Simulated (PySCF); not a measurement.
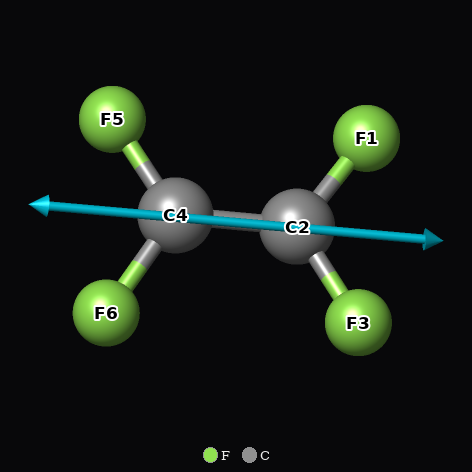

The double arrow shows the direction of the transition dipole to excited singlet state 4 (its length means nothing). Geometry: a frame of a GFN2-xTB molecular-dynamics simulation, not a minimum. Method: TDDFT PBE0/def2-SVPD, vertical, gas phase, core orbitals frozen in the response (PySCF 2.14.0).

How is the transition polarised?

Nearly parallel to the C2–C4 bond.

Give its energy, strength and character.

8.16 eV (152 nm), oscillator strength 0.35, of mixed character, with the largest part HOMO → LUMO+1 (weight 0.42); transition dipole 3.37 D.

Timing: the TDDFT PBE0/def2-SVPD run behind this (6 atoms in its input) needed 3.9 s (wall time) on one thread of AMD EPYC 9R45, with a peak memory of 0.56 GiB. The host was shared with other jobs.
